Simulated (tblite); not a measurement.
## ZnNH3Cl3 (charge −1): molecular dynamics

The run: molecular dynamics of ZnNH3Cl3, charge −1. Method and program: GFN2-xTB Langevin dynamics, gas phase (tblite 0.8.0).

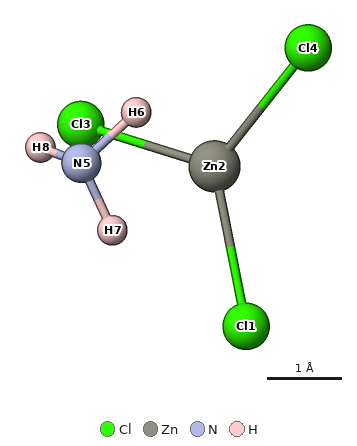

Figure 1. The starting structure (ball-and-stick view, seen at a tilt; atoms are numbered from 1 in the order of the input). Sticks mark near contacts.

Key numbers

| quantity | value |
| --- | --- |
| outcome | finished |
| mean temperature over the second half | 282 K |
| trajectory | 27 frames kept, 1950 fs |
| hardware | 1 CPU thread, shared host |
| wall time | 18 s |
| peak memory | 0.18 GiB |

Input file
```
{"job": {"kind": "md", "xc": "GFN2-xTB", "basis": "xTB", "temperature": 300.0, "steps": 4000}, "charge": -1, "multiplicity": 1, "parts": [{"atoms": "0-3", "charge": -1, "multiplicity": 1}, {"atoms": "4-7", "charge": 0, "multiplicity": 1}]}
Cl    -0.355415    -2.698430    -0.212078
Zn     0.223445    -0.567253     0.254665
Cl    -0.213737     0.297547     2.291983
Cl     1.411412     0.630347    -1.244177
N      2.947706    -1.672221     1.395432
H      3.109203    -1.014103     0.639951
H      2.374869    -2.430187     1.039529
H      2.427445    -1.196714     2.125142
```

The first line tells a small driver script what to run in tblite; the rest is the geometry in Å.

Launch command:
```bash
OMP_NUM_THREADS=1 python <driver script> task.json out
```

Log
```
t/fs     T/K      E/eV
    0.0   303.2   -517.78597
   75.0   227.4   -517.61897
  150.0   391.7   -517.56462
  225.0   405.3   -517.53985
  300.0   315.0   -517.56312
  375.0   262.2   -517.55196
  450.0   169.6   -517.54954
  525.0   300.2   -517.61123
  600.0   282.5   -517.59951
  675.0   398.4   -517.61851
  750.0   268.5   -517.52460
  825.0   210.1   -517.43365
  900.0   170.6   -517.49809
  975.0   324.6   -517.55015
 1050.0   330.0   -517.45415
 1125.0   398.7   -517.49128
 1200.0   312.1   -517.47321
 1275.0   290.8   -517.47329
 1350.0   466.9   -517.69330
 1425.0   244.5   -517.57583
 1500.0   183.6   -517.68027
 1575.0   226.8   -517.65417
 1650.0   163.1   -517.62217
 1725.0   103.8   -517.67732
 1800.0   356.7   -517.67068
 1875.0   272.3   -517.60584
 1950.0   268.1   -517.58454
```

Trajectory as extended XYZ (Å, eV, eV/Å), 25 of the 27 frames kept, from step=0 to step=3900
```
8
Properties=species:S:1:pos:R:3:forces:R:3 step=0 time_fs=0.0 energy=-517.78597 temperature=303.2
Cl   -1.8460   -1.6171   -0.9984   -0.0010   0.0000   0.0000
Zn   -1.2672    0.5141   -0.5316    0.0000  -0.0020  -0.0010
Cl   -1.7044    1.3789    1.5057    0.0000   0.0000   0.0030
Cl   -0.0792    1.7117   -2.0305    0.0010   0.0010  -0.0010
N     1.4571   -0.5908    0.6091    0.0090   0.0040  -0.0040
H     1.6186    0.0673   -0.1464   -0.0010  -0.0070   0.0050
H     0.8843   -1.3488    0.2532   -0.0030  -0.0010  -0.0020
H     0.9368   -0.1153    1.3388   -0.0040   0.0040   0.0010
8
Properties=species:S:1:pos:R:3:forces:R:3 step=150 time_fs=75.0 energy=-517.61897 temperature=227.4
Cl   -1.9218   -1.4033   -1.1172   -0.0800  -0.2050   0.0650
Zn   -1.2311    0.5633   -0.4141   -0.0190   0.1710   0.0040
Cl   -1.9792    1.3899    1.6323    0.1360  -0.0570  -0.2310
Cl   -0.1550    1.5136   -2.1904    0.0200   0.0890   0.1720
N     1.7693   -0.4022    0.7181   -1.6790  -1.1570   0.0580
H     1.9591   -0.2925   -0.2727   -0.0250   0.0510  -0.0060
H     0.8558   -0.9608    0.7883    1.5710   0.7410  -0.1470
H     1.5332    0.5028    1.0938    0.0770   0.3670   0.0860
8
Properties=species:S:1:pos:R:3:forces:R:3 step=300 time_fs=150.0 energy=-517.56462 temperature=391.7
Cl   -1.9759   -1.5739   -0.9899    0.0130   0.2680   0.1960
Zn   -1.3520    0.5888   -0.4440   -0.1570  -0.4790  -0.0650
Cl   -2.0685    1.4663    1.5624    0.1230  -0.0090  -0.1670
Cl    0.0194    1.1268   -2.1379    0.0510   0.2290   0.0500
N     1.8380   -0.5166    0.7073   -0.7000  -0.1890  -1.2680
H     1.3296   -0.6829   -0.1856    0.7360   0.0310   0.3330
H     1.1786   -0.8733    1.3679   -0.3140  -0.4520   0.8530
H     1.7919    0.4809    0.8211    0.2500   0.6020   0.0680
8
Properties=species:S:1:pos:R:3:forces:R:3 step=450 time_fs=225.0 energy=-517.53985 temperature=405.3
Cl   -2.1432   -1.7489   -0.5162    0.0140  -0.0720  -0.0440
Zn   -1.2648    0.3059   -0.4733    0.0620  -0.0340  -0.1300
Cl   -2.0706    1.4998    1.2438    0.0540   0.0970  -0.0050
Cl    0.3027    0.8591   -2.0776   -0.1090   0.0300   0.0930
N     1.4759   -0.7393    0.8312    1.8960  -1.1840  -0.9220
H     1.9021   -1.3896    0.1052   -1.0840   0.8910   1.1590
H     0.5126   -0.9768    1.0145   -0.0780   0.3320  -0.3240
H     1.7068    0.1891    0.4909   -0.7560  -0.0600   0.1730
8
Properties=species:S:1:pos:R:3:forces:R:3 step=600 time_fs=300.0 energy=-517.56312 temperature=315.0
Cl   -2.0357   -2.0183   -0.2721   -0.0980  -0.2980  -0.0260
Zn   -1.4571    0.0776   -0.5422    0.3440   0.1770  -0.2910
Cl   -1.9636    1.3809    1.1419   -0.0560   0.1990   0.2130
Cl    0.2051    0.7307   -2.0221   -0.1910  -0.0350   0.0910
N     1.4217   -1.0817    0.8366    0.0030  -0.1850   2.8100
H     0.7080   -1.4650    0.2659   -0.4430   0.0250  -0.9860
H     0.9547   -0.9185    1.7657    0.5620  -0.2940  -0.9940
H     1.7875   -0.1856    0.5937   -0.1210   0.4110  -0.8150
8
Properties=species:S:1:pos:R:3:forces:R:3 step=750 time_fs=375.0 energy=-517.55196 temperature=262.2
Cl   -1.7529   -1.9525   -0.1856   -0.0480  -0.3270  -0.0330
Zn   -1.3079    0.1479   -0.5919   -0.1740   0.0430   0.3510
Cl   -1.9661    1.2516    1.3095    0.1000   0.1150  -0.1590
Cl    0.2096    0.3675   -2.1845    0.1520   0.1300  -0.1600
N     1.8349   -1.1223    1.0244   -0.0960  -1.1430  -0.5000
H     1.5023   -2.0124    1.4331    0.0490   0.7500   0.0510
H     1.0820   -0.4543    1.0647   -0.3780   0.3250   0.4980
H     1.8447   -1.3485    0.0282    0.3950   0.1070  -0.0460
8
Properties=species:S:1:pos:R:3:forces:R:3 step=900 time_fs=450.0 energy=-517.54954 temperature=169.6
Cl   -1.6725   -1.9617   -0.1046   -0.0270  -0.0640  -0.0570
Zn   -1.1505    0.1468   -0.5281    0.0060   0.0540   0.1750
Cl   -2.1018    1.3773    1.2790    0.2680  -0.0930  -0.4240
Cl    0.3307    0.2521   -2.3569   -0.2140   0.1080   0.3120
N     1.7974   -1.2678    1.0016   -0.9240  -0.2400   0.5120
H     0.8020   -1.5045    0.8570    0.5580   0.0440   0.2470
H     1.8260   -0.3627    1.4554   -0.0710   0.0840   0.0590
H     2.1687   -1.1476    0.0864    0.4040   0.1060  -0.8230
8
Properties=species:S:1:pos:R:3:forces:R:3 step=1200 time_fs=600.0 energy=-517.59951 temperature=282.5
Cl   -1.9504   -2.1271    0.2204    0.1000   0.0410  -0.0550
Zn   -1.1871   -0.0647   -0.3200   -0.1890   0.2020  -0.3020
Cl   -2.5011    1.5849    0.5043    0.1280  -0.0590  -0.0100
Cl   -0.0498    0.4711   -2.3133   -0.1450  -0.1080   0.2650
N     1.6826   -1.0692    0.2000    1.2590  -0.3280  -1.3130
H     0.8826   -1.6429    0.0737   -0.8640  -0.6000   0.3480
H     1.4613   -0.2117    0.6499   -0.3000   0.7170   0.3970
H     1.9576   -0.8617   -0.7742    0.0110   0.1340   0.6700
8
Properties=species:S:1:pos:R:3:forces:R:3 step=1350 time_fs=675.0 energy=-517.61851 temperature=398.4
Cl   -1.7208   -2.2415    0.3668    0.0600   0.1550  -0.0630
Zn   -1.2661   -0.1184   -0.3793   -0.0950  -0.1870  -0.0430
Cl   -2.7427    1.4591    0.1010   -0.0520   0.0800   0.0850
Cl   -0.1856    0.2912   -2.3182   -0.0490   0.0410  -0.0840
N     1.8224   -1.3201   -0.3514    0.3810   0.1860  -1.0710
H     1.4055   -1.1045    0.5368   -0.3420   0.0060   0.1870
H     1.8189   -0.4865   -0.9468    0.1790  -0.0190   0.4780
H     1.2312   -1.9404   -0.8979   -0.0810  -0.2620   0.5090
8
Properties=species:S:1:pos:R:3:forces:R:3 step=1500 time_fs=750.0 energy=-517.52460 temperature=268.5
Cl   -1.4750   -2.0078    0.5943   -0.0440  -0.5990   0.3310
Zn   -1.2946   -0.1906   -0.4729   -0.3330   0.8470  -0.2890
Cl   -2.9542    1.3858    0.0012    0.2670  -0.1940  -0.0520
Cl   -0.3339   -0.0632   -2.5193   -0.0170   0.0030  -0.0190
N     1.8887   -1.4806   -0.4486    0.2960  -0.2520   0.8530
H     2.0138   -0.6104   -0.8919    0.6640   1.4170  -0.7350
H     1.1908   -1.8878   -1.0323   -0.6760  -0.7790  -0.1100
H     1.4833   -1.2267    0.4497   -0.1570  -0.4440   0.0210
8
Properties=species:S:1:pos:R:3:forces:R:3 step=1650 time_fs=825.0 energy=-517.43365 temperature=210.1
Cl   -1.4924   -2.0379    0.6705    0.0770   0.2130  -0.1930
Zn   -1.4512   -0.1546   -0.7245    0.2020  -0.7590   0.4460
Cl   -2.8508    1.3174   -0.1404   -0.4350   0.5490   0.1430
Cl   -0.5341   -0.1549   -2.6903    0.1970   0.0020  -0.3760
N     2.1686   -1.8232   -0.3734   -0.5980   1.4940   1.2700
H     1.3688   -2.0425   -1.0080    0.8640   0.5980   0.6840
H     1.7671   -1.7324    0.6042    0.2300  -0.7020  -1.3400
H     2.4803   -0.8170   -0.4816   -0.5380  -1.3950  -0.6330
8
Properties=species:S:1:pos:R:3:forces:R:3 step=1800 time_fs=900.0 energy=-517.49809 temperature=170.6
Cl   -1.3914   -1.9680    0.3454    0.0710  -0.4540   0.2850
Zn   -1.4568   -0.1737   -0.8205    0.0050   0.4250  -0.5140
Cl   -2.9517    1.3600   -0.1581    0.0140   0.0290   0.0040
Cl   -0.6795   -0.1356   -3.0044   -0.0380  -0.0180   0.2410
N     2.2471   -1.8824   -0.2080    1.4720  -2.4400   0.6710
H     2.2561   -2.7671   -0.7420   -0.3250   0.9550   0.3920
H     1.5368   -1.8959    0.4860   -0.7340   0.0890   0.1040
H     2.2407   -1.1094   -0.7911   -0.4650   1.4150  -1.1820
8
Properties=species:S:1:pos:R:3:forces:R:3 step=1950 time_fs=975.0 energy=-517.55015 temperature=324.6
Cl   -1.2639   -1.9573    0.3761    0.0920   0.4390  -0.4240
Zn   -1.4084   -0.0114   -1.0511   -0.0560  -0.5280   0.3960
Cl   -3.0003    1.2964   -0.2019    0.0430   0.0760  -0.1070
Cl   -0.6101    0.0539   -3.1717   -0.0170   0.0080   0.1200
N     2.3508   -1.7147   -0.2329    0.1970  -0.1740  -0.5440
H     2.4553   -2.4878   -0.8810    0.0620  -0.4870   0.1880
H     1.3919   -1.7786    0.0900   -0.1280   0.1630   0.1070
H     2.4174   -0.9374   -0.8805   -0.1940   0.5030   0.2650
8
Properties=species:S:1:pos:R:3:forces:R:3 step=2100 time_fs=1050.0 energy=-517.45415 temperature=330.0
Cl   -1.1089   -1.7615    0.0247   -0.0410  -0.4240   0.2350
Zn   -1.3647    0.0073   -1.1828   -0.2920   0.5820  -0.2040
Cl   -2.9571    1.4283   -0.2553    0.2260  -0.1400  -0.1570
Cl   -0.4471    0.2730   -3.2620   -0.0830  -0.0410   0.1690
N     2.0076   -1.3450   -0.5071   -0.0570   1.3030   1.3940
H     1.2949   -1.7224   -1.1188   -0.1320   0.4340  -0.1280
H     1.8916   -1.8666    0.3538    0.2100  -0.6740   0.0530
H     1.7248   -0.4002   -0.1091    0.1680  -1.0400  -1.3620
8
Properties=species:S:1:pos:R:3:forces:R:3 step=2250 time_fs=1125.0 energy=-517.49128 temperature=398.7
Cl   -1.0441   -1.7403   -0.1527   -0.1350   0.1850  -0.1580
Zn   -1.2939    0.2240   -1.3548   -0.0860  -0.3560   0.4260
Cl   -2.7287    1.5697   -0.2568    0.0300   0.0940  -0.1150
Cl   -0.3241    0.2068   -3.3459    0.0470   0.0960  -0.1640
N     2.1496   -0.8260   -0.6165   -0.5970  -1.4810  -2.6090
H     2.2557   -0.6656   -1.6640    0.0190  -0.0400   1.6760
H     1.1595   -1.1380   -0.5543    0.9140   0.4210   0.4460
H     2.3245    0.0203   -0.1440   -0.1920   1.0820   0.4990
8
Properties=species:S:1:pos:R:3:forces:R:3 step=2400 time_fs=1200.0 energy=-517.47321 temperature=312.1
Cl   -1.1619   -1.6866   -0.4153    0.0210  -0.3140   0.1730
Zn   -1.1996    0.2566   -1.3550    0.1110   0.2810  -0.5380
Cl   -2.2598    1.8337   -0.0600    0.1270  -0.0940  -0.1820
Cl   -0.2186    0.1462   -3.5836   -0.2780   0.0910   0.5420
N     2.3945   -0.5479   -1.0788    0.3170   0.6560   0.9880
H     1.9730   -0.8844   -1.9095   -0.0920  -0.7430  -0.9000
H     2.6977   -1.2849   -0.4541   -0.0040  -0.3650  -0.3780
H     1.6126   -0.1340   -0.5916   -0.2020   0.4860   0.2950
8
Properties=species:S:1:pos:R:3:forces:R:3 step=2550 time_fs=1275.0 energy=-517.47329 temperature=290.8
Cl   -1.3118   -1.9583   -0.6072   -0.0070   0.4630  -0.0810
Zn   -1.1570    0.2906   -1.3718   -0.1480  -0.7140   0.6520
Cl   -1.7509    1.9358    0.0614    0.0430   0.0450  -0.0870
Cl   -0.3187    0.1588   -3.3518   -0.0450   0.2230  -0.6690
N     2.1750   -0.3736   -1.5270    1.0020   1.7680  -0.7640
H     1.9451    0.0131   -2.4589    0.1420   0.0360   0.9040
H     1.8081   -1.2841   -1.5540   -0.8030  -1.0600   0.6390
H     1.8473    0.2507   -0.7770   -0.1840  -0.7620  -0.5930
8
Properties=species:S:1:pos:R:3:forces:R:3 step=2700 time_fs=1350.0 energy=-517.69330 temperature=466.9
Cl   -1.4350   -1.8454   -0.4481   -0.0240  -0.0650   0.1030
Zn   -1.1918    0.2135   -1.2205    0.1550   0.1960  -0.2860
Cl   -1.5048    2.0839    0.1049    0.0550  -0.2150  -0.1540
Cl   -0.4040    0.2115   -3.4388   -0.1310   0.0830   0.3520
N     2.2418   -0.5249   -0.9587   -0.0910   0.7880   0.2830
H     1.8083   -0.2430   -1.8323    0.0290  -0.2010  -0.2050
H     1.6637   -1.2465   -0.5548   -0.1560  -0.2960   0.0080
H     2.1255    0.2943   -0.3507    0.1630  -0.2890  -0.1030
8
Properties=species:S:1:pos:R:3:forces:R:3 step=3000 time_fs=1500.0 energy=-517.68027 temperature=183.6
Cl   -1.5046   -1.7079    0.1756   -0.0300  -0.1400   0.0260
Zn   -1.1264    0.1282   -1.0321    0.1230   0.4150  -0.0850
Cl   -1.0491    2.1399    0.0328   -0.0110  -0.1510   0.0100
Cl   -0.5788    0.4260   -3.2351   -0.0370  -0.1480   0.1070
N     1.9970   -0.6634   -0.2750    0.9260   0.0980  -0.5040
H     1.6161   -0.4218   -1.1791   -0.1710  -0.0390   0.0090
H     1.4772   -1.3734    0.1833   -0.6460  -0.5260   0.2030
H     2.0451    0.1447    0.3103   -0.1540   0.4910   0.2330
8
Properties=species:S:1:pos:R:3:forces:R:3 step=3150 time_fs=1575.0 energy=-517.65417 temperature=226.8
Cl   -1.6651   -1.9284    0.1191    0.0330   0.4200  -0.2260
Zn   -1.1410    0.1535   -0.9598    0.0330   0.0760   0.2020
Cl   -0.7950    2.2203    0.0780   -0.0770  -0.3750  -0.0690
Cl   -0.5956    0.3651   -3.1457   -0.0580  -0.1070   0.0900
N     1.6889   -0.9806   -0.4425    0.1860  -0.7800  -0.2220
H     1.7464   -0.5222   -1.3271    0.1050   0.3380  -0.6520
H     0.8796   -1.5897   -0.4710    0.0180  -0.0230   0.2600
H     1.6031   -0.2881    0.2666   -0.2410   0.4520   0.6170
8
Properties=species:S:1:pos:R:3:forces:R:3 step=3300 time_fs=1650.0 energy=-517.62217 temperature=163.1
Cl   -1.7352   -1.8259    0.1207   -0.0520  -0.0260   0.0230
Zn   -1.3325    0.1578   -0.8833    0.0660  -0.0110  -0.1900
Cl   -0.7758    1.9801    0.2186    0.0000   0.1370   0.2150
Cl   -0.5574    0.3510   -2.9962   -0.0750  -0.0980  -0.0410
N     1.7170   -1.1750   -0.5348   -0.8710   0.4430   2.7830
H     1.3380   -0.9668   -1.4167   -0.3390   0.3660  -1.6260
H     0.9911   -1.7781   -0.0946    0.7250   0.0060  -0.3750
H     1.5770   -0.2982    0.0393    0.5450  -0.8160  -0.7890
8
Properties=species:S:1:pos:R:3:forces:R:3 step=3450 time_fs=1725.0 energy=-517.67732 temperature=103.8
Cl   -1.8344   -1.7473    0.2148   -0.0890   0.0750  -0.0690
Zn   -1.3995    0.1949   -0.9014    0.1210  -0.0750   0.0850
Cl   -1.0251    2.0295    0.3500   -0.0220  -0.0300  -0.0360
Cl   -0.5618    0.1654   -3.0118   -0.0940   0.0130   0.0050
N     1.4847   -1.2939   -0.5271    0.6580   0.7430  -2.0500
H     1.2343   -1.0702   -1.5264    0.2990  -0.4780   1.2220
H     0.8065   -1.9342   -0.1779   -0.5790  -0.0780   0.4420
H     1.5019   -0.3924   -0.0676   -0.2950  -0.1710   0.4010
8
Properties=species:S:1:pos:R:3:forces:R:3 step=3600 time_fs=1800.0 energy=-517.67068 temperature=356.7
Cl   -1.7732   -1.7788    0.3388    0.0400   0.3780  -0.2480
Zn   -1.4106    0.2584   -0.8263    0.0080  -0.7580   0.0030
Cl   -0.9998    1.9285    0.5028    0.0660   0.2770   0.1130
Cl   -0.6409    0.0524   -2.9673   -0.0550   0.0780   0.1190
N     1.8794   -1.1556   -0.4796   -0.3860  -0.2040   0.4710
H     1.7619   -0.9298   -1.4547   -0.0840  -0.0370  -0.3470
H     1.1223   -1.7871   -0.2157    0.1820  -0.2510  -0.2750
H     1.6231   -0.3232    0.0313    0.2290   0.5170   0.1650
8
Properties=species:S:1:pos:R:3:forces:R:3 step=3750 time_fs=1875.0 energy=-517.60584 temperature=272.3
Cl   -1.7259   -1.6709    0.3440   -0.1330  -0.4710   0.3060
Zn   -1.5314    0.1503   -0.7679    0.1060   0.4100   0.2180
Cl   -0.7817    1.8404    0.5715   -0.0370   0.0050  -0.1090
Cl   -0.6740   -0.2806   -2.7226    0.1280   0.0440  -0.3980
N     2.1595   -0.9361   -0.2200   -0.7700  -0.8790  -0.2810
H     1.7277   -0.5572   -1.0599    0.2360   0.2440  -0.0860
H     1.4793   -1.6740    0.0349    0.5620   0.3720   0.1200
H     2.0941   -0.2270    0.4912   -0.0930   0.2770   0.2300
8
Properties=species:S:1:pos:R:3:forces:R:3 step=3900 time_fs=1950.0 energy=-517.58454 temperature=268.1
Cl   -2.0068   -1.7751    0.6785    0.0460   0.3860  -0.2620
Zn   -1.5499    0.1413   -0.6259   -0.0380  -0.6660   0.2910
Cl   -0.7740    1.8092    0.6051    0.0690   0.1540  -0.0180
Cl   -0.9180   -0.4230   -2.7051    0.0210   0.1090  -0.0120
N     2.3714   -0.7549    0.1025   -0.2030   0.8830   1.4880
H     2.6182   -0.4512   -0.8031    0.2700   0.1280  -1.2820
H     1.6706   -1.4650    0.0380   -0.4190  -0.4770  -0.1690
H     1.8970    0.0637    0.5170    0.2540  -0.5170  -0.0370
```

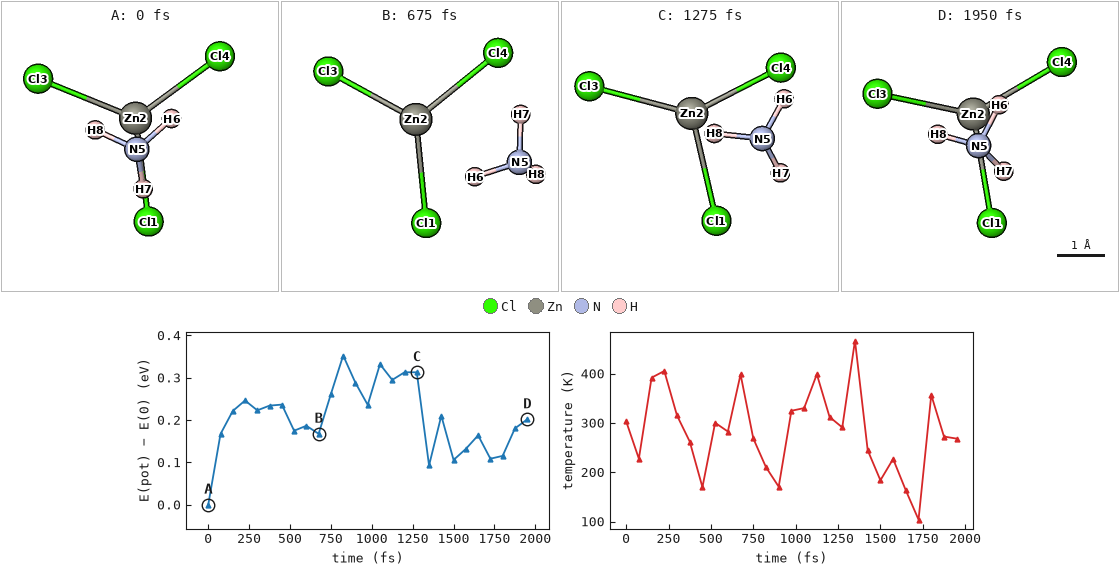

Figure 2. Frames of the molecular dynamics (ball-and-stick, seen at an oblique angle) above the curves, on which the letters mark them. The trajectory kept here has 27 frames over 1950 fs. The temperature starts at 303 K, ranges from 104 to 467 K and averages 282 K over the second half. The potential energy ends 0.201 eV above its first value. After an unweighted best fit of the last frame on the first, the root-mean-square displacement is 0.48 Å, and H6 has moved furthest (0.83 Å).

Hardware used: one thread of AMD EPYC 9R14. The machine was shared with other jobs.
